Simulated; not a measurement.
# CH3BF2: the cost of one run

Computed with an electronic-structure code, Gaussian basis. Level: PBE0-D4/def2-TZVP structures, single points in def2-TZVPP, no counterpoise correction.

Levels: SPW92, PBE-D4, BLYP-D4, r2SCAN-D4, B97M-V, PBE0-D4, B3LYP-D4, r2SCAN0-D4, BHLYP-D4, CAM-B3LYP-D4, wB97X-V, wB97M-V, B2PLYP, PBE-QIDH, RPA on PBE, Hartree-Fock, MP2, CCSD, CCSD(T).

Cores are frozen in the correlated methods. B3LYP uses VWN-RPA correlation. B2PLYP carries no dispersion term here.

95 further runs of the same task are left out: 1 that didn't finish, 94 set aside as unsound or not needed.

### Step 1. Starting geometry

The complex: 9 atoms, charge 0, spin multiplicity 1.

Atoms are counted from 1 here; the program's logs count them from 0.

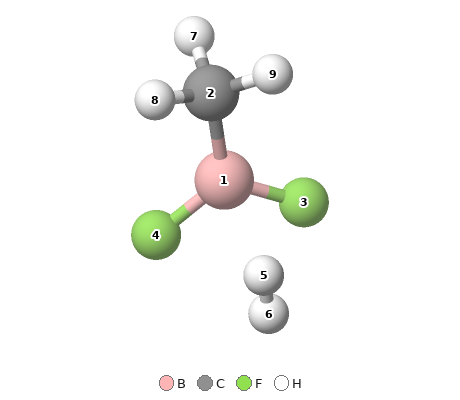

Start geometry, drawn with boron pink, carbon grey, fluorine green, hydrogen white; atoms are numbered from 1 in the order of the file.

As a file:

```mol
CH5BF2
  3D, bonds by distance, orders not assigned

  9  7  0  0  0  0  0  0  0  0999 V2000
   -0.8121   -0.4168    0.0687 B   0  0
   -0.3556    0.9865   -0.4205 C   0  0
   -0.9188   -1.4477   -0.7539 F   0  0
   -1.1532   -0.6466    1.3264 F   0  0
    2.1753   -0.9332    0.6054 H   0  0
    1.8696   -1.5792    0.8217 H   0  0
   -1.2376    1.5523   -0.7424 H   0  0
    0.1198    1.5622    0.3746 H   0  0
    0.3126    0.9222   -1.2800 H   0  0
  1  2  8  0
  1  3  8  0
  1  4  8  0
  2  7  8  0
  2  8  8  0
  2  9  8  0
  5  6  8  0
M  END
```

Its parts: CH3BF2 holds atoms 1, 2, 3, 4, 7, 8, 9; H2 holds atoms 5, 6. Each part counts its atoms afresh in its own runs.

### Step 2. Relaxing CH3BF2 alone

relax-a/in.yaml

```yaml
crystal:
  periodic: [false, false, false]
  atoms:
    - {symbol: B, position_ang: [-0.812141, -0.416780, 0.068744]}
    - {symbol: C, position_ang: [-0.355644, 0.986535, -0.420475]}
    - {symbol: F, position_ang: [-0.918798, -1.447674, -0.753852]}
    - {symbol: F, position_ang: [-1.153186, -0.646558, 1.326386]}
    - {symbol: H, position_ang: [-1.237591, 1.552344, -0.742395]}
    - {symbol: H, position_ang: [0.119815, 1.562187, 0.374554]}
    - {symbol: H, position_ang: [0.312630, 0.922203, -1.280047]}
basis:
  gaussian: {orbitals: def2-TZVP}
hamiltonian: {xc: pbe0, dispersion: d4}
relax: {f_tol: 0.005, max_steps: 200}
```

Started as:

```
$ dft run in.yaml --threads 4 --pin off --events-out ev --progress --plain --max-ram 9574MiB
```

**Question.** How long does this run take on 4 threads of Arm Neoverse V1, shared host?

About 8 s.
